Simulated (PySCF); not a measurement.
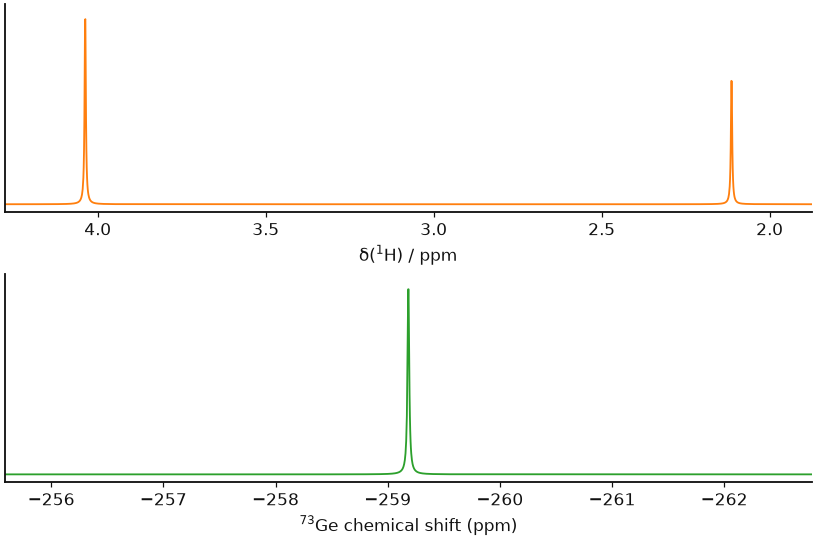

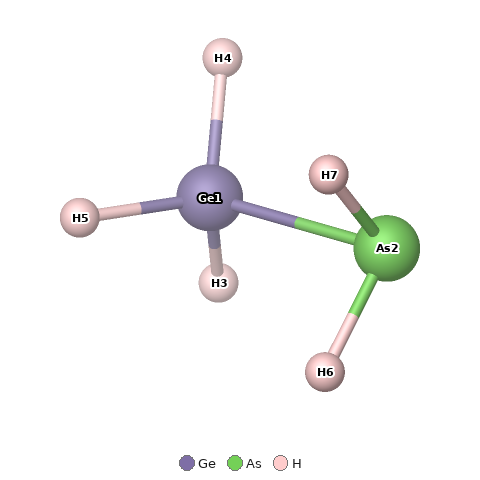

Spectrum and numbered structure of GeAsH₅, SMILES [GeH3][AsH2], singlet. GIAO shifts, PBE0/pcSseg-1 (IEF-PCM chloroform), PySCF, at a PBE0-D3(BJ)/def2-SVP geometry (no frequency check), against TMS for ¹H and GeMe₄ for ⁷³Ge computed at the same level. fully decoupled, line heights follow the number of nuclei, widths are arbitrary (no quadrupolar broadening); values of one conformer, averaged over methyl-type rotors and exact or near symmetry.

Assign the ¹H signals to the numbered atoms.

Answer.
```
δ (ppm)  nuclei       atoms
   4.04       3  H3, H4, H5
   2.11       2      H6, H7
```

Where does the ⁷³Ge line lie?

Answer. At −259.2 ppm (Ge1).

Known limits of this run: relativity, spin-orbit coupling included, is left out, which matters for Ge and As nuclei and their neighbours.

Time and hardware: the PBE0/pcSseg-1 NMR shielding run behind this (7 atoms in its input) took 22 s of wall time on one thread of Intel Xeon at 2.5 GHz, with a peak memory of 0.55 GiB. The host was shared with other jobs.
